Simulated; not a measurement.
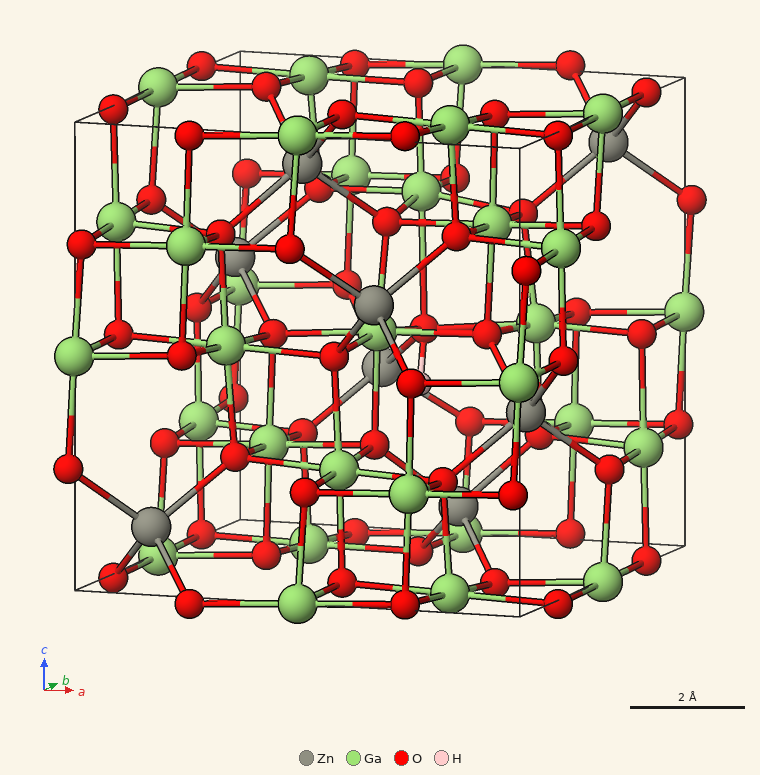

Fig. 1: The input geometry (ball-and-stick view of the cell of the calculation, seen slightly off an axis).

## Run report: Zn8Ga16O32H (charge +1), single-point calculation (part 1 of 2)

The run: single-point calculation of Zn8Ga16O32H (defect cell, 57 atoms in the cell, total charge +1). Method and program: DFT, HSE06, PAW, plane waves (unnamed code).

Input file:
```yaml
crystal:
  lattice:
    - [8.340016, 0.000000, 0.000000]
    - [0.000000, 8.340016, 0.000000]
    - [0.000000, 0.000000, 8.340016]
  atoms:
    - { symbol: Zn, position: [0.874411, 0.375944, 0.372556] }
    - { symbol: Zn, position: [0.356342, 0.897624, 0.361242] }
    - { symbol: Zn, position: [0.371758, 0.375076, 0.875160] }
    - { symbol: Zn, position: [0.124198, 0.127338, 0.123499] }
    - { symbol: Zn, position: [0.873939, 0.876604, 0.873296] }
    - { symbol: Zn, position: [0.631038, 0.622474, 0.120905] }
    - { symbol: Zn, position: [0.627049, 0.121355, 0.625772] }
    - { symbol: Zn, position: [0.127793, 0.625439, 0.624520] }
    - { symbol: Ga, position: [0.499426, 0.003593, 0.999076] }
    - { symbol: Ga, position: [0.750552, 0.250215, 0.997968] }
    - { symbol: Ga, position: [0.750322, 0.001096, 0.248164] }
    - { symbol: Ga, position: [0.001321, 0.500376, 0.998759] }
    - { symbol: Ga, position: [0.247343, 0.751630, 0.999878] }
    - { symbol: Ga, position: [0.997470, 0.002217, 0.499380] }
    - { symbol: Ga, position: [0.500273, 0.483269, 0.508201] }
    - { symbol: Ga, position: [0.246087, 0.251294, 0.498790] }
    - { symbol: Ga, position: [0.249907, 0.501272, 0.250008] }
    - { symbol: Ga, position: [0.500610, 0.252199, 0.247238] }
    - { symbol: Ga, position: [0.757954, 0.750068, 0.499544] }
    - { symbol: Ga, position: [0.249569, 0.000430, 0.749703] }
    - { symbol: Ga, position: [0.753145, 0.499606, 0.748051] }
    - { symbol: Ga, position: [0.999421, 0.750987, 0.247580] }
    - { symbol: Ga, position: [0.000001, 0.250408, 0.749176] }
    - { symbol: Ga, position: [0.501262, 0.747969, 0.766939] }
    - { symbol: O, position: [0.511182, 0.015117, 0.235690] }
    - { symbol: O, position: [0.738078, 0.240146, 0.236756] }
    - { symbol: O, position: [0.511422, 0.241468, 0.008757] }
    - { symbol: O, position: [0.737637, 0.011952, 0.009671] }
    - { symbol: O, position: [0.011642, 0.512534, 0.237796] }
    - { symbol: O, position: [0.236946, 0.740549, 0.237157] }
    - { symbol: O, position: [0.010115, 0.739455, 0.008308] }
    - { symbol: O, position: [0.239369, 0.513366, 0.011428] }
    - { symbol: O, position: [0.010895, 0.011364, 0.737732] }
    - { symbol: O, position: [0.238730, 0.238982, 0.737596] }
    - { symbol: O, position: [0.009168, 0.240618, 0.510478] }
    - { symbol: O, position: [0.234525, 0.014895, 0.512389] }
    - { symbol: O, position: [0.262497, 0.262896, 0.260281] }
    - { symbol: O, position: [0.490515, 0.493138, 0.264310] }
    - { symbol: O, position: [0.487948, 0.254769, 0.488171] }
    - { symbol: O, position: [0.264097, 0.488351, 0.488923] }
    - { symbol: O, position: [0.510164, 0.515735, 0.737941] }
    - { symbol: O, position: [0.732483, 0.740626, 0.733775] }
    - { symbol: O, position: [0.510638, 0.739676, 0.475272] }
    - { symbol: O, position: [0.735844, 0.512382, 0.510905] }
    - { symbol: O, position: [0.762188, 0.761335, 0.259939] }
    - { symbol: O, position: [0.988858, 0.989708, 0.260295] }
    - { symbol: O, position: [0.991305, 0.761667, 0.488158] }
    - { symbol: O, position: [0.761012, 0.987209, 0.486813] }
    - { symbol: O, position: [0.760707, 0.262027, 0.759391] }
    - { symbol: O, position: [0.989441, 0.490184, 0.759542] }
    - { symbol: O, position: [0.988644, 0.262486, 0.987051] }
    - { symbol: O, position: [0.762369, 0.489236, 0.984816] }
    - { symbol: O, position: [0.266185, 0.760989, 0.759407] }
    - { symbol: O, position: [0.489081, 0.983878, 0.758860] }
    - { symbol: O, position: [0.488510, 0.762339, 0.995836] }
    - { symbol: O, position: [0.261514, 0.989523, 0.987574] }
    - { symbol: H, position: [0.518358, 0.693293, 0.365343] }
  symmetry: { detect: false }
kpoints:
  mp_grid: { grid: [1, 1, 1], shift: [0.25, 0.25, 0.25] }
hamiltonian:
  xc: hse06
total_charge: 1
scf:
  occupations: { method: fermi_dirac, width: 0.01 }
output:
  forces: true
  eigenvalues: true
  populations: true
  charged_corrections: { epsilon: 10.4 }
  eigenstates: { kpoints: [[0.25, 0.25, 0.25]], e_range: [-6.0, 6.0], localisation: true }
  write_density: true
  write_potential: true
  elf: true
  volumetric_format: npy
```

Launched with:
```bash
dft run in.yaml --threads 8 --pin off --max-ram 17100MiB --runs-dir r --events-out ev --progress --plain
```

What the program printed:
```
Pseudopotentials: kind: paw
Functional definition: HSE06
  parameter a = 0.25
  parameter omega = 0.11/bohr
  exchange = pbe_x - a*pbe_x_sr(omega) + a*exact_x_sr(omega)
  correlation = pbe_c
Crystal: 57 atoms, lattice volume = 580.097 Å³
Basis set: ecut = 420 eV, 11363 PW (Γ), exchange–correlation on 120×120×120 points (8 copies of the dense FFT grid, shifted against one another)
Bands: 305, of which v1, the nominal top of the filled ones, is band 248 counted from 1 (247 counted from 0)
Symmetry: 1 space group operations
k-points: 1
Non-local potential: Zn, projectors of the file, l = 0: 2, l = 1: 2, l = 2: 3, l = 3: 1
Non-local potential: Ga, projectors of the file, l = 0: 2, l = 1: 2, l = 2: 3, l = 3: 1
Non-local potential: O, projectors of the file, l = 0: 2, l = 1: 2, l = 2: 1
Non-local potential: H, projectors of the file, l = 0: 2, l = 1: 1
PAW form: soft (Blöchl's): semilocal exchange-correlation on the pseudo side does not see the compensation charge
PAW frozen core: Zn, regenerated for the run's functional, and the local potential with it (the file was generated under x = pbe(κ = 0.804, μ = 0.2195149727645171), c = pbe(β = 0.06672455060314922))
PAW frozen core: Ga, regenerated for the run's functional, and the local potential with it (the file was generated under x = pbe(κ = 0.804, μ = 0.2195149727645171), c = pbe(β = 0.06672455060314922))
PAW frozen core: O, regenerated for the run's functional, and the local potential with it (the file was generated under x = pbe(κ = 0.804, μ = 0.2195149727645171), c = pbe(β = 0.06672455060314922))
PAW one-centre angular grid: Zn, 590 points (default); XC on 64 Gauss nodes
PAW one-centre angular grid: Ga, 590 points (default); XC on 64 Gauss nodes
PAW one-centre angular grid: O, 110 points (default); XC on 96 Gauss nodes
PAW one-centre angular grid: H, 110 points (default); XC on 64 Gauss nodes
Initial density: superposition of atomic densities (neutral atoms scaled as one to the charged cell's electrons: chi_scale 0, normalization atom), corrected by the library's trained network
Initial wavefunctions: pseudopotential atomic-orbital guess
Functional: x = pbe(κ = 0.804, μ = 0.2195149727645171), c = pbe(β = 0.06672455060314922), warm-up for x = pbe(κ = 0.804, μ = 0.2195149727645171) + 0.25 (exact − pbe) at short range (hse, ω = 0.20786987370883472 Å⁻¹), c = pbe(β = 0.06672455060314922); HSE06 as pw.x's `hse` composes it (authors' and Libxc's form: `xc: wpbeh`)
SCF iter   1: F=—  HF=-105282.936767 eV  |F-HF|=—  |Δ(HF+E_count)|=         —  Δρ=1.00e-2  dr2=3.34e-1  ethr=1.77e-3  ⟨swp⟩=18.0  Hψ=1573  notcnv=0
preconditioner: auto → none  [insulator: Δε(μ)=3.819 eV  Ē_g=16.830 eV  σ=0.010 eV  W_gap=1.00  n_scr=178 (ndim 8)  ℏωp=34.3 eV  f_vac=0.023  D(μ)=0.00/eV (n_scr^D=0)]
iter 2 solved again at ethr=3.58e-6 eV; its pass at ethr=6.73e-5 eV (dr2=1.77e-2 eV) is discarded
SCF iter   2: F=—  HF=-105282.821431 eV  |F-HF|=—  |Δ(HF+E_count)|=   1.15e-1  Δρ=2.27e-3  dr2=1.80e-2  ethr=3.58e-6  ⟨swp⟩=5.0  Hψ=1628  notcnv=0  defer=11
SCF iter   3: F=—  HF=-105282.806544 eV  |F-HF|=—  |Δ(HF+E_count)|=   1.49e-2  Δρ=1.34e-3  dr2=6.57e-3  ethr=3.58e-6  ⟨swp⟩=7.0  Hψ=993  notcnv=0  defer=4
SCF iter   4: F=-105282.805840 eV  HF=-105282.806079 eV  |F-HF|=2.39e-4  |Δ(HF+E_count)|=   4.65e-4  Δρ=5.44e-4  dr2=1.33e-3  ethr=1.32e-6  ⟨swp⟩=7.0  Hψ=912  notcnv=0  defer=2
SCF 1 stopped early in 4 iterations: F = -105282.805840 eV  dr2 = 1.33e-3
  greatest PAW one-centre occupation: 0.998 electrons in one spin orbital (limit 2), on the Ga atom at site 23 (counted from 0), in its partial waves of l = 2
Initial density: handed on by an earlier stage of this run
Initial wavefunctions: those handed on with the density
Functional: x = pbe(κ = 0.804, μ = 0.2195149727645171) + 0.25 (exact − pbe) at short range (hse, ω = 0.20786987370883472 Å⁻¹), c = pbe(β = 0.06672455060314922); HSE06 as pw.x's `hse` composes it (authors' and Libxc's form: `xc: wpbeh`)
Exchange kernel: α = 0.2500, screened, ω = 0.2079 Å⁻¹, Wigner–Seitz truncation, v(0) = 804.6724 eV·Å³, q-mesh 1×1×1, nearest image of the exchange supercell L = 8.34 Å, pair-density grid 45×45×45, without the augmentation charges, whose exchange is taken in its separable form (sized by the pseudopotential files, 60×60×60 at the most), smooth part of the exchange summed in real space on grids 42×48
Frozen-core exchange: fock
SCF iter   1: F=—  HF=-105287.891278 eV  |F-HF|=—  |Δ(HF+E_count)|=         —  Δρ=2.13e-2  dr2=1.22e0  ethr=2.67e-6  ⟨swp⟩=13.0  Hψ=1546  notcnv=0
preconditioner: auto → none  [insulator: Δε(μ)=5.539 eV  Ē_g=19.860 eV  σ=0.010 eV  W_gap=1.00  n_scr=178 (ndim 8)  ℏωp=34.3 eV  f_vac=0.025  D(μ)=0.00/eV (n_scr^D=0)]
SCF iter   2: F=—  HF=-105287.437893 eV  |F-HF|=—  |Δ(HF+E_count)|=   4.53e-1  Δρ=5.52e-3  dr2=1.01e-1  ethr=2.67e-6  ⟨swp⟩=5.0  Hψ=1209  notcnv=0
SCF iter   3: F=—  HF=-105287.678295 eV  |F-HF|=—  |Δ(HF+E_count)|=   2.40e-1  Δρ=5.43e-3  dr2=7.24e-2  ethr=2.67e-6  ⟨swp⟩=6.0  Hψ=1189  notcnv=0
SCF iter   4: F=—  HF=-105287.662522 eV  |F-HF|=—  |Δ(HF+E_count)|=   1.58e-2  Δρ=1.81e-3  dr2=7.09e-3  ethr=2.67e-6  ⟨swp⟩=4.0  Hψ=866  notcnv=0
SCF iter   5: F=—  HF=-105287.670205 eV  |F-HF|=—  |Δ(HF+E_count)|=   7.68e-3  Δρ=8.43e-4  dr2=2.84e-3  ethr=1.28e-6  ⟨swp⟩=7.0  Hψ=824  notcnv=0  defer=6
SCF iter   6: F=—  HF=-105287.669371 eV  |F-HF|=—  |Δ(HF+E_count)|=   8.33e-4  Δρ=3.29e-4  dr2=6.80e-4  ethr=5.54e-7  ⟨swp⟩=5.0  Hψ=842  notcnv=0  defer=1
SCF iter   7: F=-105287.669161 eV  HF=-105287.669157 eV  |F-HF|=4.03e-6  |Δ(HF+E_count)|=   2.14e-4  Δρ=4.68e-5  dr2=2.10e-5  ethr=1.18e-7  ⟨swp⟩=3.0  Hψ=649  notcnv=0
SCF 2 stopped early in 7 iterations: F = -105287.669161 eV  dr2 = 2.10e-5
  Residual-converged pass: ⟨swp⟩=4.0  Hψ=1036  notcnv=0  max |occ|·‖R‖ = 3.4e-6 eV (tolerance 6.7e-6 eV)  dr2=1.93e-5  dr2_onsite=1.69e-6  max |Δocc| = 0.0e0
hybrid outer 1: dexx = +2.972e-1 eV, tail = 7.27e-4 eV
SCF iter   1: F=—  HF=-105287.658639 eV  |F-HF|=—  |Δ(HF+E_count)|=         —  Δρ=5.39e-5  dr2=1.36e-5  ethr=7.33e-7  ⟨swp⟩=17.0  Hψ=780  notcnv=0
preconditioner: auto → none  [insulator: Δε(μ)=5.535 eV  Ē_g=19.716 eV  σ=0.010 eV  W_gap=1.00  n_scr=178 (ndim 8)  ℏωp=34.3 eV  f_vac=0.032  D(μ)=0.00/eV (n_scr^D=0)]
SCF iter   2: F=—  HF=-105287.658673 eV  |F-HF|=—  |Δ(HF+E_count)|=   3.38e-5  Δρ=2.72e-5  dr2=2.56e-6  ethr=2.30e-9  ⟨swp⟩=6.0  Hψ=1114  notcnv=0  defer=2
SCF iter   3: F=—  HF=-105287.658673 eV  |F-HF|=—  |Δ(HF+E_count)|=   4.77e-7  Δρ=9.59e-6  dr2=2.19e-7  ethr=3.98e-10  ⟨swp⟩=5.0  Hψ=719  notcnv=0  defer=1
SCF iter   4: F=-105287.658674 eV  HF=-105287.658674 eV  |F-HF|=6.29e-8  |Δ(HF+E_count)|=   1.09e-6  Δρ=5.75e-6  dr2=9.48e-8  ethr=2.68e-11  ⟨swp⟩=6.0  Hψ=1105  notcnv=0  defer=6
SCF 3 converged in 4 iterations: F = -105287.658674 eV  dr2 = 9.48e-8
  Residual-converged pass: ⟨swp⟩=2.0  Hψ=528  notcnv=0  max |occ|·‖R‖ = 1.6e-6 eV (tolerance 2.4e-6 eV)  dr2=9.48e-8  dr2_onsite=1.71e-8  max |Δocc| = 0.0e0
```

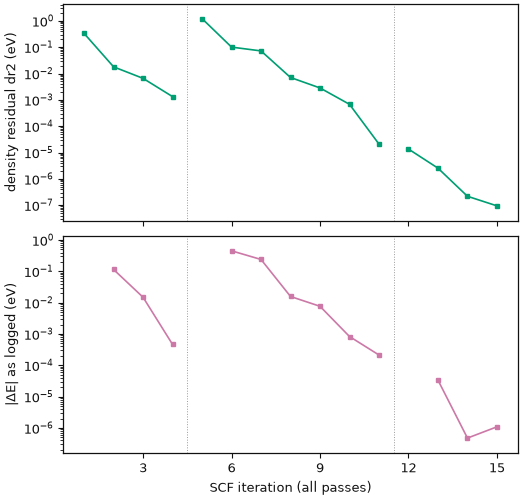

Fig. 2: Convergence of the self-consistent field: density residual dr2 and size of the energy change against the SCF iteration. The run starts with a semilocal functional; after that each stretch between dotted lines is one SCF of the hybrid functional between two exact rebuilds of the exchange operator by the outer loop. Early passes are stopped at a loose threshold. The passes take 4, 7 and 4 iterations.

A run of the HSE06 single point behind this (57 atoms in its input) took 14 s of wall time on one NVIDIA GB200 GPU, with 8 threads of Arm Neoverse V2. The host was shared, so the time is rough. The unnamed code was a development build.
